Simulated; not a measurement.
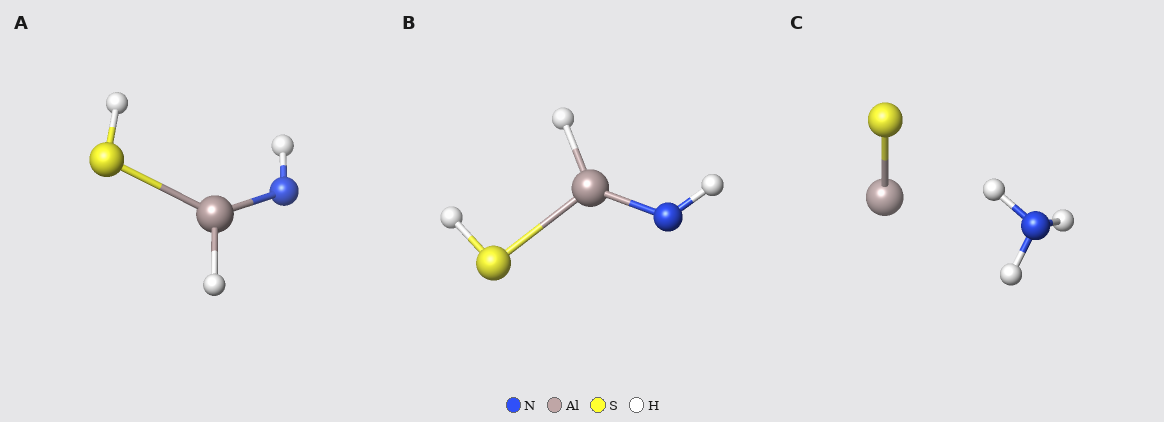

3 stationary structures of one formula. State: charge −1, singlet. Geometries: PBE-D4/def2-SVPD. Electronic energies: PBE-D4/def2-SVPD, without zero-point energy. No frequency run is at hand to confirm each as a minimum.

Which is lowest in energy, and by how much?

Answer. C is lowest; A lies 0.651 eV above it (Cs), B lies 0.736 eV above it (Cs).

Time and hardware: 3 timed runs behind this (inputs of 6 atoms) took 14 to 76 s of wall time each, on 2 threads of Arm Neoverse V2. The hosts were shared with other jobs. The program was a development build.
